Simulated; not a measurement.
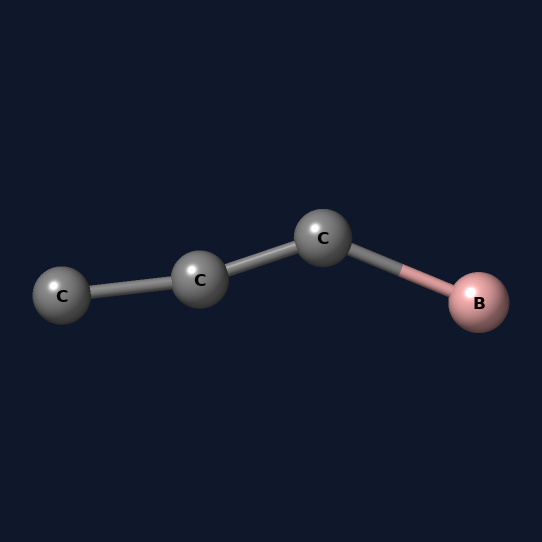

Source: calculation with the program.

The picture shows a molecular structure as a ball-and-stick model. Every bond is drawn as one stick, whatever its order.

State: charge +1, singlet.

Description:

Formula C3B(+). All atoms lie on one plane. Coordination, clear cases only: 1 C bent.

A run of the PBE0-D4/def2-TZVP relaxation behind this (4 atoms in its input) took 14 s (wall time) on 2 threads of Intel Xeon Platinum 8488C. The host was shared, so the time is rough. The program was a development build.
